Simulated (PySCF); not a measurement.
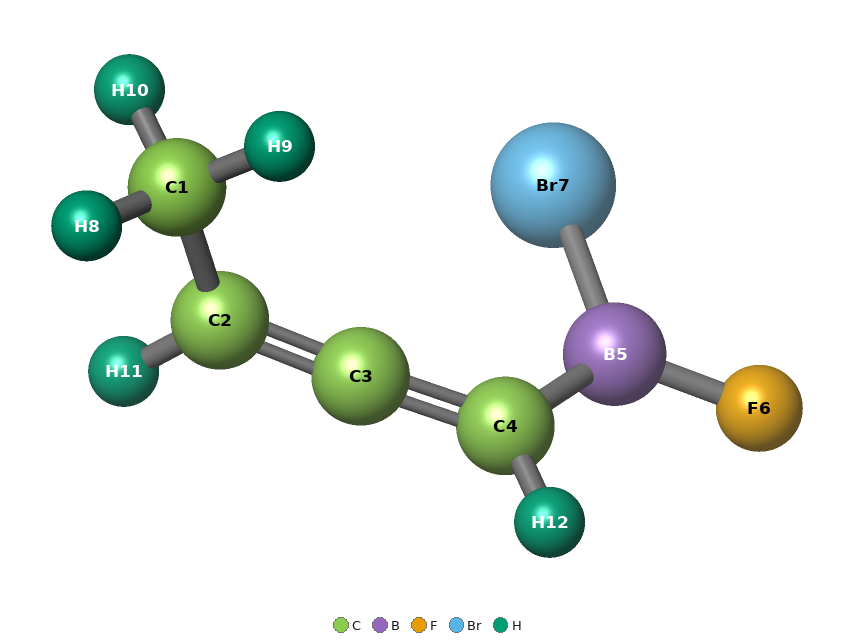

The geometry was computed by an optimisation with GFN2-xTB. No frequency run is at hand to confirm it as a minimum. Level of theory: B3LYP/pcJ-1 (pcSseg-1 on Br) indirect spin-spin coupling, non-relativistic, gas phase (PySCF 2.14.0). Isotopes: 11B, 13C, 19F, 1H.

Give the spin–spin coupling constants of these pairs, with the number of bonds between them: C4/B5, B5/F6, C3/B5, C4/F6, B5/H12, C2/B5, C3/F6.

```tsv
pair	bonds apart	J (Hz)
C4, B5	1	99.7
B5, F6	1	−161.9
C3, B5	2	1.6
C4, F6	2	37.3
B5, H12	2	−4.4
C2, B5	3	4.7
C3, F6	3	20.5
```

Density functionals are unreliable for couplings to fluorine, so those rows may be far off.

The geometry is semi-empirical. Around B, Br such bond lengths and angles can be off by a tenth of an ångström or more and by several degrees, and values that hang on the shape move with them.

Cost: the PySCF run behind this (12 atoms in its input) took 2 min of wall time on one thread of Arm Neoverse N1, with a peak memory of 1 GiB. The host was shared with other jobs, which can slow a run.
